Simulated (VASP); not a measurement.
## Run report: WC, molecular dynamics (part 1 of 3)

System: WC (P1, 4 atoms in the cell).
Method: Kohn-Sham DFT of a periodic cell, LDA, VASP PAW LDA potentials, recommended, no spin polarisation (VASP 6.6.1).

The structure was built on a prototype by a generator; it need not be a known phase.

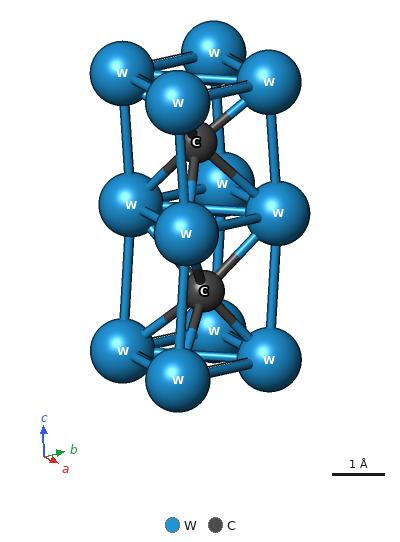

Figure 1. The structure as given in the input (ball-and-stick view of the reduced cell, seen slightly off an axis). Near neighbours in the crystal (not all of them lie inside the picture): W has 6 C at 1.87 to 2.36 Å and 8 W at 2.67 to 2.91 Å; C has 6 W at 1.87 to 2.36 Å.

## INCAR
```
SYSTEM = WC
  PREC = Accurate
  ENCUT = 520
  EDIFF = 1E-5
  ISMEAR = -1
  SIGMA = 0.05
  LREAL = .FALSE.
  LASPH = .TRUE.
  NELM = 100
  ALGO = Fast
  ISIF = 2
  LWAVE = .FALSE.
  LCHARG = .FALSE.
  GGA = CA
  IBRION = 0
  NSW = 20
  POTIM = 1.5
  TEBEG = 1200.0
  TEEND = 1200.0
  ISYM = 0
  NELMIN = 4
  RANDOM_SEED = 72602 0 0
  MDALGO = 1
  ANDERSEN_PROB = 0.0
```

## KPOINTS
```
regular mesh
0
G
  6 6 3
  0 0 0
```

## POSCAR
```
WC
1.0
    1.4132450000      2.4479420000      0.0031130000
   -1.4783310000      2.4855200000      0.0513430000
   -0.0941650000      0.0613840000      5.5667870000
W C
2 2
Direct
    0.9439650000      0.0357790000      0.9803020000
    0.0058690000      0.9536440000      0.5038330000
    0.6632970000      0.5877820000      0.2393920000
    0.6461120000      0.6434740000      0.7764890000
```

Run on 1 thread of Intel Xeon @ 2.90GHz (Ice Lake), 128 GiB of memory available, shared host.

Run as:
```bash
cat potpaw_LDA.64/W_sv/POTCAR potpaw_LDA.64/C/POTCAR > POTCAR
mpirun -np 1 vasp_std > vasp.out
```

## OSZICAR
```
N       E                     dE             d eps       ncg     rms          rms(c)
DAV:   1     0.345918684543E+03    0.34592E+03   -0.20313E+04  2464   0.186E+03
DAV:   2    -0.344738753058E+02   -0.38039E+03   -0.37409E+03  2684   0.531E+02
DAV:   3    -0.538344301383E+02   -0.19361E+02   -0.19107E+02  3086   0.107E+02
DAV:   4    -0.542020040942E+02   -0.36757E+00   -0.36540E+00  2896   0.145E+01
DAV:   5    -0.542085181662E+02   -0.65141E-02   -0.65127E-02  3036   0.187E+00    0.529E+01
RMM:   6    -0.477167723087E+02    0.64917E+01   -0.29474E+01  2954   0.280E+01    0.179E+01
RMM:   7    -0.479589324201E+02   -0.24216E+00   -0.55692E+00  3115   0.114E+01    0.681E+00
RMM:   8    -0.478549895804E+02    0.10394E+00   -0.66028E-01  2899   0.458E+00    0.303E+00
RMM:   9    -0.478610002330E+02   -0.60107E-02   -0.22586E-01  2871   0.253E+00    0.603E-01
RMM:  10    -0.478542347697E+02    0.67655E-02   -0.43295E-02  2921   0.125E+00    0.275E-01
RMM:  11    -0.478548603371E+02   -0.62557E-03   -0.23378E-02  2870   0.777E-01    0.168E-01
RMM:  12    -0.478542450687E+02    0.61527E-03   -0.32936E-03  2778   0.389E-01    0.548E-02
RMM:  13    -0.478543090337E+02   -0.63965E-04   -0.12939E-03  2835   0.208E-01    0.425E-02
RMM:  14    -0.478542864074E+02    0.22626E-04   -0.20300E-04  2648   0.103E-01    0.104E-02
RMM:  15    -0.478542905989E+02   -0.41914E-05   -0.63831E-05  2179   0.504E-02
      1 T=  1123. E= -.47418839E+02 F= -.47854291E+02 E0= -.47849800E+02  EK= 0.43545E+00 SP= 0.00E+00 SK= 0.00E+00
       N       E                     dE             d eps       ncg     rms          rms(c)
DAV:   1    -0.478621034274E+02   -0.78170E-02   -0.31857E+00  3034   0.126E+01    0.884E-01
RMM:   2    -0.478615129191E+02    0.59051E-03   -0.36722E-02  2822   0.147E+00    0.521E-01
RMM:   3    -0.478608930270E+02    0.61989E-03   -0.65326E-03  2817   0.570E-01    0.206E-01
RMM:   4    -0.478607992978E+02    0.93729E-04   -0.22454E-03  2864   0.292E-01    0.441E-02
RMM:   5    -0.478608381761E+02   -0.38878E-04   -0.46780E-04  3027   0.125E-01    0.242E-02
RMM:   6    -0.478608360532E+02    0.21229E-05   -0.49428E-05  2176   0.510E-02
      2 T=  1138. E= -.47419397E+02 F= -.47860836E+02 E0= -.47856374E+02  EK= 0.44144E+00 SP= 0.00E+00 SK= 0.00E+00
       N       E                     dE             d eps       ncg     rms          rms(c)
DAV:   1    -0.479358413277E+02   -0.75003E-01   -0.49909E-01  2980   0.516E+00    0.495E-01
RMM:   2    -0.479364794551E+02   -0.63813E-03   -0.13177E-02  2687   0.835E-01    0.269E-01
RMM:   3    -0.479364249687E+02    0.54486E-04   -0.17238E-03  2799   0.313E-01    0.114E-01
RMM:   4    -0.479364295698E+02   -0.46011E-05   -0.57516E-04  2887   0.152E-01    0.410E-02
RMM:   5    -0.479364348068E+02   -0.52370E-05   -0.91505E-05  2539   0.666E-02
      3 T=  1328. E= -.47421448E+02 F= -.47936435E+02 E0= -.47931841E+02  EK= 0.51499E+00 SP= 0.00E+00 SK= 0.00E+00
       N       E                     dE             d eps       ncg     rms          rms(c)
DAV:   1    -0.480489069756E+02   -0.11248E+00   -0.95617E-02  3434   0.324E+00    0.826E-02
RMM:   2    -0.480494035035E+02   -0.49653E-03   -0.53978E-03  2502   0.567E-01    0.419E-02
RMM:   3    -0.480494449427E+02   -0.41439E-04   -0.50942E-04  2519   0.164E-01    0.315E-02
RMM:   4    -0.480494528985E+02   -0.79557E-05   -0.10450E-04  2589   0.625E-02    0.169E-02
RMM:   5    -0.480494532477E+02   -0.34930E-06   -0.10476E-05  1484   0.237E-02
      4 T=  1612. E= -.47424257E+02 F= -.48049453E+02 E0= -.48044773E+02  EK= 0.62520E+00 SP= 0.00E+00 SK= 0.00E+00
       N       E                     dE             d eps       ncg     rms          rms(c)
DAV:   1    -0.481556692253E+02   -0.10622E+00   -0.10309E-01  4074   0.348E+00    0.109E-01
RMM:   2    -0.481562113539E+02   -0.54213E-03   -0.61116E-03  2485   0.587E-01    0.622E-02
RMM:   3    -0.481562433504E+02   -0.31997E-04   -0.47507E-04  2407   0.163E-01    0.427E-02
RMM:   4    -0.481562512726E+02   -0.79222E-05   -0.11331E-04  2627   0.639E-02    0.210E-02
RMM:   5    -0.481562513002E+02   -0.27556E-07   -0.11867E-05  1498   0.243E-02
      5 T=  1881. E= -.47426903E+02 F= -.48156251E+02 E0= -.48151892E+02  EK= 0.72935E+00 SP= 0.00E+00 SK= 0.00E+00
       N       E                     dE             d eps       ncg     rms          rms(c)
DAV:   1    -0.482154790508E+02   -0.59228E-01   -0.11221E-01  3916   0.376E+00    0.106E-01
RMM:   2    -0.482160576078E+02   -0.57856E-03   -0.63560E-03  2444   0.603E-01    0.526E-02
RMM:   3    -0.482160907247E+02   -0.33117E-04   -0.46711E-04  2353   0.162E-01    0.383E-02
RMM:   4    -0.482160983803E+02   -0.76556E-05   -0.10586E-04  2551   0.614E-02    0.239E-02
RMM:   5    -0.482160987309E+02   -0.35059E-06   -0.12759E-05  1536   0.241E-02
      6 T=  2031. E= -.47428326E+02 F= -.48216099E+02 E0= -.48212032E+02  EK= 0.78777E+00 SP= 0.00E+00 SK= 0.00E+00
       N       E                     dE             d eps       ncg     rms          rms(c)
DAV:   1    -0.482064647648E+02    0.96336E-02   -0.10930E-01  4132   0.381E+00    0.989E-02
RMM:   2    -0.482070035748E+02   -0.53881E-03   -0.59496E-03  2425   0.582E-01    0.480E-02
RMM:   3    -0.482070335322E+02   -0.29957E-04   -0.41126E-04  2285   0.152E-01    0.314E-02
RMM:   4    -0.482070405686E+02   -0.70365E-05   -0.91803E-05  2496   0.578E-02
      7 T=  2009. E= -.47427945E+02 F= -.48207041E+02 E0= -.48203043E+02  EK= 0.77910E+00 SP= 0.00E+00 SK= 0.00E+00
       N       E                     dE             d eps       ncg     rms          rms(c)
DAV:   1    -0.481341347715E+02    0.72899E-01   -0.11132E-01  4052   0.385E+00    0.723E-02
RMM:   2    -0.481347016052E+02   -0.56683E-03   -0.61641E-03  2430   0.595E-01    0.490E-02
RMM:   3    -0.481347328091E+02   -0.31204E-04   -0.42220E-04  2303   0.158E-01    0.333E-02
RMM:   4    -0.481347405060E+02   -0.76969E-05   -0.10231E-04  2565   0.597E-02    0.182E-02
RMM:   5    -0.481347408162E+02   -0.31017E-06   -0.10801E-05  1506   0.225E-02
      8 T=  1828. E= -.47425854E+02 F= -.48134741E+02 E0= -.48130636E+02  EK= 0.70889E+00 SP= 0.00E+00 SK= 0.00E+00
       N       E                     dE             d eps       ncg     rms          rms(c)
DAV:   1    -0.480304225451E+02    0.10432E+00   -0.11383E-01  3654   0.390E+00    0.110E-01
RMM:   2    -0.480311256383E+02   -0.70309E-03   -0.74975E-03  2516   0.638E-01    0.578E-02
RMM:   3    -0.480311792235E+02   -0.53585E-04   -0.67334E-04  2476   0.191E-01    0.370E-02
RMM:   4    -0.480311895694E+02   -0.10346E-04   -0.14407E-04  2682   0.741E-02    0.224E-02
RMM:   5    -0.480311907266E+02   -0.11572E-05   -0.18848E-05  1647   0.280E-02
      9 T=  1569. E= -.47422773E+02 F= -.48031191E+02 E0= -.48026924E+02  EK= 0.60842E+00 SP= 0.00E+00 SK= 0.00E+00
       N       E                     dE             d eps       ncg     rms          rms(c)
DAV:   1    -0.479428471325E+02    0.88342E-01   -0.10467E-01  3772   0.389E+00    0.110E-01
RMM:   2    -0.479435329074E+02   -0.68577E-03   -0.72055E-03  2534   0.624E-01    0.542E-02
RMM:   3    -0.479435830908E+02   -0.50183E-04   -0.65109E-04  2434   0.188E-01    0.389E-02
RMM:   4    -0.479435925435E+02   -0.94527E-05   -0.13472E-04  2639   0.721E-02    0.223E-02
RMM:   5    -0.479435936623E+02   -0.11188E-05   -0.18698E-05  1641   0.277E-02
     10 T=  1351. E= -.47419872E+02 F= -.47943594E+02 E0= -.47939204E+02  EK= 0.52372E+00 SP= 0.00E+00 SK= 0.00E+00
       N       E                     dE             d eps       ncg     rms          rms(c)
DAV:   1    -0.479157490726E+02    0.27843E-01   -0.82134E-02  3888   0.392E+00    0.101E-01
RMM:   2    -0.479163205957E+02   -0.57152E-03   -0.59799E-03  2529   0.581E-01    0.536E-02
RMM:   3    -0.479163567753E+02   -0.36180E-04   -0.48778E-04  2347   0.167E-01    0.386E-02
RMM:   4    -0.479163644604E+02   -0.76850E-05   -0.10415E-04  2577   0.634E-02    0.219E-02
RMM:   5    -0.479163650879E+02   -0.62755E-06   -0.14296E-05  1571   0.257E-02
     11 T=  1284. E= -.47418319E+02 F= -.47916365E+02 E0= -.47911883E+02  EK= 0.49805E+00 SP= 0.00E+00 SK= 0.00E+00
       N       E                     dE             d eps       ncg     rms          rms(c)
DAV:   1    -0.479731186543E+02   -0.56754E-01   -0.64249E-02  4080   0.416E+00    0.702E-02
RMM:   2    -0.479735873031E+02   -0.46865E-03   -0.48719E-03  2479   0.540E-01    0.364E-02
RMM:   3    -0.479736086976E+02   -0.21395E-04   -0.32209E-04  2273   0.141E-01    0.269E-02
RMM:   4    -0.479736132050E+02   -0.45075E-05   -0.63070E-05  2256   0.491E-02
     12 T=  1431. E= -.47418632E+02 F= -.47973613E+02 E0= -.47969036E+02  EK= 0.55498E+00 SP= 0.00E+00 SK= 0.00E+00
       N       E                     dE             d eps       ncg     rms          rms(c)
DAV:   1    -0.481105632180E+02   -0.13695E+00   -0.62924E-02  4188   0.470E+00    0.459E-02
RMM:   2    -0.481110293025E+02   -0.46608E-03   -0.49060E-03  2462   0.551E-01    0.315E-02
RMM:   3    -0.481110480852E+02   -0.18783E-04   -0.30929E-04  2274   0.138E-01    0.224E-02
RMM:   4    -0.481110526825E+02   -0.45973E-05   -0.65717E-05  2348   0.488E-02
     13 T=  1781. E= -.47420417E+02 F= -.48111053E+02 E0= -.48106275E+02  EK= 0.69064E+00 SP= 0.00E+00 SK= 0.00E+00
       N       E                     dE             d eps       ncg     rms          rms(c)
DAV:   1    -0.483002984536E+02   -0.18925E+00   -0.79521E-02  4328   0.536E+00    0.687E-02
RMM:   2    -0.483008606625E+02   -0.56221E-03   -0.59740E-03  2462   0.621E-01    0.424E-02
RMM:   3    -0.483008839892E+02   -0.23327E-04   -0.38652E-04  2377   0.158E-01    0.304E-02
RMM:   4    -0.483008890543E+02   -0.50651E-05   -0.85525E-05  2452   0.574E-02
     14 T=  2264. E= -.47422809E+02 F= -.48300889E+02 E0= -.48295776E+02  EK= 0.87808E+00 SP= 0.00E+00 SK= 0.00E+00
       N       E                     dE             d eps       ncg     rms          rms(c)
DAV:   1    -0.485031571686E+02   -0.20227E+00   -0.10436E-01  4288   0.597E+00    0.931E-02
RMM:   2    -0.485039269607E+02   -0.76979E-03   -0.81784E-03  2477   0.718E-01    0.559E-02
RMM:   3    -0.485039684708E+02   -0.41510E-04   -0.60780E-04  2440   0.187E-01    0.403E-02
RMM:   4    -0.485039757975E+02   -0.73267E-05   -0.12184E-04  2584   0.677E-02    0.241E-02
RMM:   5    -0.485039761677E+02   -0.37019E-06   -0.14038E-05  1525   0.270E-02
     15 T=  2782. E= -.47425190E+02 F= -.48503976E+02 E0= -.48498919E+02  EK= 0.10788E+01 SP= 0.00E+00 SK= 0.00E+00
       N       E                     dE             d eps       ncg     rms          rms(c)
DAV:   1    -0.486797231840E+02   -0.17575E+00   -0.12558E-01  4240   0.644E+00    0.127E-01
RMM:   2    -0.486805940645E+02   -0.87088E-03   -0.96943E-03  2476   0.779E-01    0.667E-02
RMM:   3    -0.486806350846E+02   -0.41020E-04   -0.70946E-04  2530   0.205E-01    0.486E-02
RMM:   4    -0.486806448413E+02   -0.97567E-05   -0.14644E-04  2659   0.769E-02    0.325E-02
RMM:   5    -0.486806439758E+02    0.86553E-06   -0.20471E-05  1630   0.335E-02
     16 T=  3233. E= -.47427091E+02 F= -.48680644E+02 E0= -.48676007E+02  EK= 0.12536E+01 SP= 0.00E+00 SK= 0.00E+00
       N       E                     dE             d eps       ncg     rms          rms(c)
DAV:   1    -0.487976641088E+02   -0.11702E+00   -0.13385E-01  4260   0.677E+00    0.137E-01
RMM:   2    -0.487986377071E+02   -0.97360E-03   -0.10421E-02  2476   0.815E-01    0.621E-02
RMM:   3    -0.487986805200E+02   -0.42813E-04   -0.66943E-04  2475   0.206E-01    0.482E-02
RMM:   4    -0.487986894520E+02   -0.89320E-05   -0.13494E-04  2606   0.746E-02    0.295E-02
RMM:   5    -0.487986896073E+02   -0.15525E-06   -0.16351E-05  1563   0.299E-02
     17 T=  3534. E= -.47428155E+02 F= -.48798690E+02 E0= -.48794250E+02  EK= 0.13705E+01 SP= 0.00E+00 SK= 0.00E+00
       N       E                     dE             d eps       ncg     rms          rms(c)
DAV:   1    -0.488377312725E+02   -0.39042E-01   -0.12838E-01  4288   0.696E+00    0.148E-01
RMM:   2    -0.488387108370E+02   -0.97956E-03   -0.10441E-02  2475   0.813E-01    0.579E-02
RMM:   3    -0.488387500720E+02   -0.39235E-04   -0.62964E-04  2461   0.202E-01    0.449E-02
RMM:   4    -0.488387594713E+02   -0.93993E-05   -0.13753E-04  2588   0.743E-02    0.344E-02
RMM:   5    -0.488387594228E+02    0.48547E-07   -0.21304E-05  1628   0.314E-02
     18 T=  3637. E= -.47428356E+02 F= -.48838759E+02 E0= -.48834429E+02  EK= 0.14104E+01 SP= 0.00E+00 SK= 0.00E+00
       N       E                     dE             d eps       ncg     rms          rms(c)
DAV:   1    -0.487951829353E+02    0.43577E-01   -0.11756E-01  4226   0.704E+00    0.141E-01
RMM:   2    -0.487960903029E+02   -0.90737E-03   -0.96767E-03  2478   0.786E-01    0.552E-02
RMM:   3    -0.487961300606E+02   -0.39758E-04   -0.58768E-04  2462   0.192E-01    0.448E-02
RMM:   4    -0.487961369155E+02   -0.68549E-05   -0.10781E-04  2534   0.690E-02    0.355E-02
RMM:   5    -0.487961366103E+02    0.30524E-06   -0.18247E-05  1562   0.289E-02
     19 T=  3529. E= -.47427660E+02 F= -.48796137E+02 E0= -.48791899E+02  EK= 0.13685E+01 SP= 0.00E+00 SK= 0.00E+00
       N       E                     dE             d eps       ncg     rms          rms(c)
DAV:   1    -0.486804188834E+02    0.11572E+00   -0.10453E-01  4264   0.704E+00    0.978E-02
RMM:   2    -0.486812652571E+02   -0.84637E-03   -0.89643E-03  2471   0.745E-01    0.583E-02
RMM:   3    -0.486813046032E+02   -0.39346E-04   -0.57983E-04  2433   0.182E-01    0.453E-02
RMM:   4    -0.486813101418E+02   -0.55386E-05   -0.10651E-04  2541   0.659E-02    0.299E-02
RMM:   5    -0.486813099917E+02    0.15004E-06   -0.15774E-05  1540   0.262E-02
     20 T=  3237. E= -.47426081E+02 F= -.48681310E+02 E0= -.48677100E+02  EK= 0.12552E+01 SP= 0.00E+00 SK= 0.00E+00
```

## Parts of OUTCAR
```
SYSTEM = WC
   PREC = Accurate
   ENCUT = 520
   EDIFF = 1E-5
   ISMEAR = -1
   LREAL = .FALSE.
   LASPH = .TRUE.
   NELM = 100
   ISIF = 2
   GGA = CA
   IBRION = 0
   NSW = 20
   POTIM = 1.5
   TEBEG = 1200.0
   ISYM = 0
   NELMIN = 4

 ion  position               nearest neighbor table
   1  0.944  0.036  0.980-   4 1.87   3 2.04   4 2.08   4 2.10   3 2.28   3 2.29   2 2.67   2 2.91

   2  0.006  0.954  0.504-   3 2.13   4 2.17   3 2.22   4 2.22   3 2.31   4 2.36   1 2.67   1 2.91

   3  0.663  0.588  0.239-   1 2.04   2 2.13   2 2.22   1 2.28   1 2.29   2 2.31
   4  0.646  0.643  0.776-   1 1.87   1 2.08   1 2.10   2 2.17   2 2.22   2 2.36

IMPORTANT INFORMATION: All symmetrisations will be switched off!
NOSYMM: (Re-)initialisation of all symmetry stuff for point group C_1.

----------------------------------------------------------------------------------------

                                     Primitive cell

  volume of cell :      39.6838

  direct lattice vectors                    reciprocal lattice vectors
     1.413245000  2.447942000  0.003113000     0.348585838  0.207256367  0.003611124
    -1.478331000  2.485520000  0.051343000    -0.343389053  0.198255412 -0.007994727
    -0.094165000  0.061384000  5.566787000     0.002972177 -0.001944428  0.179708552

  length of vectors
     2.826604174  2.892387996  5.567921744     0.405561744  0.396591938  0.179743646

  position of ions in fractional coordinates (direct lattice)
     0.943965000  0.035779000  0.980302000
     0.005869000  0.953644000  0.503833000
     0.663297000  0.587782000  0.239392000
     0.646112000  0.643474000  0.776489000

  ion indices of the primitive-cell ions
   primitive index   ion index
                 1           1
                 2           2
                 3           3
                 4           4

----------------------------------------------------------------------------------------

 KPOINTS: regular mesh

Automatic generation of k-mesh.
 Grid dimensions read from file:
 generate k-points for:    6    6    3

 Generating k-lattice:

  Cartesian coordinates                     Fractional coordinates (reciprocal lattice)
     0.058097640  0.034542728  0.000601854     0.166666667  0.000000000  0.000000000
    -0.057231509  0.033042569 -0.001332454     0.000000000  0.166666667 -0.000000000
     0.000990726 -0.000648143  0.059902851     0.000000000  0.000000000  0.333333333

  Length of vectors
     0.067593624  0.066098656  0.059914549

  Shift w.r.t. Gamma in fractional coordinates (k-lattice)
     0.000000000  0.000000000  0.000000000

 Subroutine IBZKPT returns following result:
 ===========================================

 Found     56 irreducible k-points:

 Following reciprocal coordinates:
            Coordinates               Weight
  0.000000  0.000000  0.000000      1.000000
  0.166667  0.000000 -0.000000      2.000000
  0.333333  0.000000  0.000000      2.000000
  0.500000  0.000000  0.000000      1.000000
  0.000000  0.166667 -0.000000      2.000000
  0.166667  0.166667 -0.000000      2.000000
  0.333333  0.166667  0.000000      2.000000
  0.500000  0.166667 -0.000000      2.000000
 -0.333333  0.166667 -0.000000      2.000000
 -0.166667  0.166667 -0.000000      2.000000
 -0.000000  0.333333  0.000000      2.000000
  0.166667  0.333333  0.000000      2.000000
  0.333333  0.333333 -0.000000      2.000000
  0.500000  0.333333 -0.000000      2.000000
 -0.333333  0.333333 -0.000000      2.000000
 -0.166667  0.333333  0.000000      2.000000
 -0.000000  0.500000 -0.000000      1.000000
  0.166667  0.500000 -0.000000      2.000000
  0.333333  0.500000  0.000000      2.000000
  0.500000  0.500000 -0.000000      1.000000
  0.000000  0.000000  0.333333      2.000000
  0.166667  0.000000  0.333333      2.000000
  0.333333  0.000000  0.333333      2.000000
  0.500000  0.000000  0.333333      2.000000
 [... further k-points ...]
```

The LDA dynamics run behind this (4 atoms in its input) took 9.3 min (wall time) on one MPI rank of Intel Xeon Platinum 8375C (Ice Lake). The machine was shared with other jobs.
